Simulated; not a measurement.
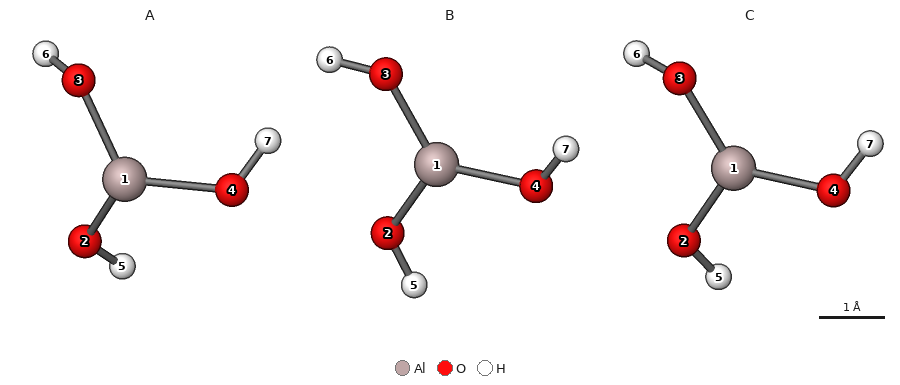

3 geometries from one relaxation of AlH3O3, in shuffled order. Style: ball-and-stick. Shown at a tilt.

These are results of RKS PBE0-D4/def2-TZVP, not measurements. Set-up: force threshold 0.005 eV/Å; at most 200 steps.

### Order the frames from highest to lowest energy.

A, C, B. They are steps 0, 2, 6, at +41.8 kJ/mol, +11.6 kJ/mol relative to the last. The largest move after the best rigid fit is that of Al1, 0.47 Å. By element the largest moves are Al 0.47 Å, H 0.38 Å, O 0.20 Å. Some distances before and after: Al1–O2 1.723 → 1.689 Å. Among the angles between lasting bonds that change: O2–Al1–O3 117.4° → 120.0°. The energy falls by 41.8 kJ/mol in 6 geometry steps. Largest force component: 1.9 eV/Å at the start, 0.0017 eV/Å at the end. The run took 14 s on 8 threads of Intel Xeon @ 2.50GHz (shared host).
